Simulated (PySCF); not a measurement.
# FCI/STO-3G (functionals set, moving atoms (1, 2, 3, 4)) run of SiH3F (SMILES F[SiH3])

We compute the energy along one coordinate of SiH3F. The job is set up through a Python script.

The results are computed with PySCF 2.14.0.

### 1 Starting point

SiH3F: 5 atoms, total charge 0, spin state singlet. As SMILES, `F[SiH3]`. Geometry: relaxed at PBE0-D4/def2-TZVP.

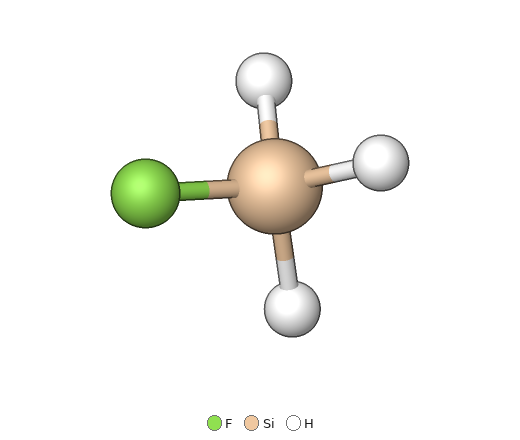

The structure, seen from a chosen angle (fluorine green, silicon light orange, hydrogen white).

### 2 The energy along one coordinate at FCI/STO-3G (functionals set, moving atoms (1, 2, 3, 4))

stretch.py

```python
import numpy as np
from pyscf import cc, dft, gto, mcscf, mp, scf

symbols = ["F", "Si", "H", "H", "H"]
xyz = np.array([
    [-1.274600, 0.162800, 0.858000],
    [0.043300, -0.019300, -0.030700],
    [-0.367800, -0.192600, -1.443700],
    [0.768600, -1.217900, 0.451600],
    [0.880500, 1.193400, 0.123400],
])
i, j, moving = 4, 1, [0, 1, 2, 3]
u = (xyz[j] - xyz[i]) / np.linalg.norm(xyz[j] - xyz[i])
r0 = np.linalg.norm(xyz[j] - xyz[i])
functionals = {"revPBE": "revpbe", "r2SCAN": "r2scan", "PBE": "pbe"}

def stable(mf, dm=None):
    for _ in range(4):
        mf.kernel(dm)
        if not mf.converged:
            mf = mf.newton().run(mf.mo_coeff, mf.mo_occ).undo_soscf()
        mo, _, ok, _ = mf.stability(return_status=True)
        if ok:
            break
        dm = mf.make_rdm1(mo, mf.mo_occ)
    return mf

def value(obj):
    return obj.e_tot if obj.converged else float("nan")

def exact(mf):
    ci = mcscf.CASCI(mf, 11, (7, 7))
    ci.fix_spin_(ss=0)
    ci.fcisolver.max_cycle = 200
    return ci.kernel()[0], 0.0

cols = ["RHF", "UHF", "MP2", "CCSD", "CCSD(T)", "UMP2", "UCCSD", "UCCSD(T)", "revPBE", "r2SCAN", "PBE", "FCI"]
rows, s2, dw = [], [], []
dm_r = None
distances = [1.4076, 1.4817, 1.9261, 2.3706, 2.667, 3.3337, 4.445]
for r in distances:
    x = xyz.copy()
    x[moving] += (r - r0) * u
    mol = gto.M(atom=list(zip(symbols, x)), basis="sto-3g", charge=0, spin=0, verbose=0)
    rhf = scf.RHF(mol).set(conv_tol=1e-10, max_cycle=200)
    rhf.kernel(dm_r)
    if not rhf.converged:
        rhf = rhf.newton().run(rhf.mo_coeff, rhf.mo_occ)
    dm_r = rhf.make_rdm1()
    uhf = stable(scf.UHF(mol).set(conv_tol=1e-9, max_cycle=200))
    e = [value(rhf), value(uhf)]
    for ref in (rhf, uhf):
        c = cc.CCSD(ref, frozen=6).set(max_cycle=120).run()
        e += [mp.MP2(ref, frozen=6).run().e_tot, value(c), c.e_tot + c.ccsd_t() if c.converged else float("nan")]
    for xc in functionals.values():
        e.append(value(stable(dft.UKS(mol, xc=xc).set(conv_tol=1e-8, max_cycle=80), uhf.make_rdm1())))
    e_ref, w = exact(rhf)
    rows.append(e + [e_ref])
    s2.append(uhf.spin_square()[0])
    dw.append(w)
    print(f"r = {r:.4f} A  " + "  ".join(f"{k} {v:.6f}" for k, v in zip(cols, rows[-1])) + f"  <S^2>(UHF) {s2[-1]:.3f}", flush=True)
rows = np.array(rows)
print("\nenergies relative to r = 1.4817 A, eV")
print("r/A    " + "".join(f"{k:>10s}" for k in cols))
for r, row in zip(distances, rows):
    print(f"{r:<7.3f}" + "".join(f"{v:10.3f}" for v in (row - rows[1]) * 27.211386))
print("\nnon-parallelity error against FCI, eV")
for k, d in zip(cols[:-1], (rows[:, :-1] - rows[:, -1:]).T * 27.211386):
    print(f"{k:>10s} {np.nanmax(d) - np.nanmin(d):10.3f}")
```

The run is started by

```sh
$ python stretch.py
```

Standard output:

```text
r = 1.4076 A  RHF -385.387076  UHF -385.387076  MP2 -385.441704  CCSD -385.463258  CCSD(T) -385.464949  UMP2 -385.441704  UCCSD -385.463258  UCCSD(T) -385.464949  revPBE -386.227191  r2SCAN -386.272251  PBE -386.049808  FCI -385.465364  <S^2>(UHF) 0.000
r = 1.4817 A  RHF -385.385471  UHF -385.385471  MP2 -385.441353  CCSD -385.463681  CCSD(T) -385.465442  UMP2 -385.441353  UCCSD -385.463681  UCCSD(T) -385.465442  revPBE -386.228771  r2SCAN -386.272926  PBE -386.051205  FCI -385.465880  <S^2>(UHF) 0.000
r = 1.9261 A  RHF -385.307457  UHF -385.307457  MP2 -385.374934  CCSD -385.405394  CCSD(T) -385.407965  UMP2 -385.374934  UCCSD -385.405394  UCCSD(T) -385.407965  revPBE -386.178692  r2SCAN -386.216676  PBE -386.000152  FCI -385.408670  <S^2>(UHF) 0.000
r = 2.3706 A  RHF -385.200797  UHF -385.240751  MP2 -385.287806  CCSD -385.334030  CCSD(T) -385.338477  UMP2 -385.290390  UCCSD -385.333196  UCCSD(T) -385.337591  revPBE -386.107650  r2SCAN -386.139561  PBE -385.928162  FCI -385.339592  <S^2>(UHF) 0.718
r = 2.6670 A  RHF -385.139013  UHF -385.226684  MP2 -385.244010  CCSD -385.303462  CCSD(T) -385.310014  UMP2 -385.274295  UCCSD -385.303147  UCCSD(T) -385.307811  revPBE -386.070084  r2SCAN -386.107143  PBE -385.890048  FCI -385.311073  <S^2>(UHF) 0.895
r = 3.3337 A  RHF -385.044120  UHF -385.218606  MP2 -385.203777  CCSD -385.277524  CCSD(T) -385.290222  UMP2 -385.265546  UCCSD -385.284157  UCCSD(T) -385.286594  revPBE -386.044254  r2SCAN -386.084653  PBE -385.864312  FCI -385.288800  <S^2>(UHF) 0.992
r = 4.4450 A  RHF -384.982574  UHF -385.217656  MP2 -385.252214  CCSD -385.272762  CCSD(T) -385.291210  UMP2 -385.264537  UCCSD -385.282937  UCCSD(T) -385.285281  revPBE -386.042040  r2SCAN -386.081551  PBE -385.862131  FCI -385.285900  <S^2>(UHF) 1.002

energies relative to r = 1.4817 A, eV
r/A           RHF       UHF       MP2      CCSD   CCSD(T)      UMP2     UCCSD  UCCSD(T)    revPBE    r2SCAN       PBE       FCI
1.408      -0.044    -0.044    -0.010     0.012     0.013    -0.010     0.012     0.013     0.043     0.018     0.038     0.014
1.482       0.000     0.000     0.000     0.000     0.000     0.000     0.000     0.000     0.000     0.000     0.000     0.000
1.926       2.123     2.123     1.807     1.586     1.564     1.807     1.586     1.564     1.363     1.531     1.389     1.557
2.371       5.025     3.938     4.178     3.528     3.455     4.108     3.551     3.479     3.296     3.629     3.348     3.436
2.667       6.706     4.321     5.370     4.360     4.229     4.546     4.368     4.289     4.318     4.511     4.385     4.213
3.334       9.289     4.541     6.465     5.066     4.768     4.784     4.885     4.867     5.021     5.123     5.086     4.819
4.445      10.963     4.566     5.147     5.195     4.741     4.811     4.918     4.902     5.081     5.208     5.145     4.898

non-parallelity error against FCI, eV
       RHF      6.124
       UHF      0.897
       MP2      1.670
      CCSD      0.300
   CCSD(T)      0.175
      UMP2      0.758
     UCCSD      0.158
  UCCSD(T)      0.077
    revPBE      0.396
    r2SCAN      0.336
       PBE      0.435
```

Wall time 1.9 min (1 thread of Arm Neoverse V1, shared host); peak memory 0.31 GiB.

Energies in eV from each method's first point:

```
distance (Å)    RHF   UHF   MP2   CCSD  CCSD(T)  UMP2  UCCSD  UCCSD(T)  revPBE  r2SCAN    PBE    FCI
       1.408   0.00  0.00  0.00   0.00     0.00  0.00   0.00      0.00    0.00    0.00   0.00   0.00
       1.482   0.04  0.04  0.01  -0.01    -0.01  0.01  -0.01     -0.01   -0.04   -0.02  -0.04  -0.01
       1.926   2.17  2.17  1.82   1.57     1.55  1.82   1.57      1.55    1.32    1.51   1.35   1.54
       2.371   5.07  3.98  4.19   3.52     3.44  4.12   3.54      3.47    3.25    3.61   3.31   3.42
       2.667   6.75  4.36  5.38   4.35     4.22  4.56   4.36      4.28    4.28    4.49   4.35   4.20
       3.334   9.33  4.58  6.47   5.05     4.75  4.79   4.87      4.85    4.98    5.10   5.05   4.80
       4.445  11.01  4.61  5.16   5.18     4.73  4.82   4.91      4.89    5.04    5.19   5.11   4.88
```

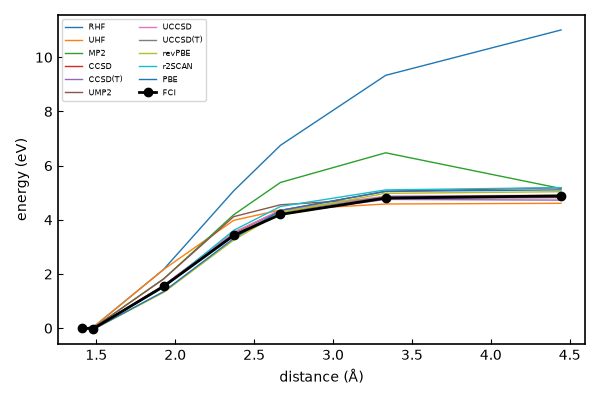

The curves of all methods.
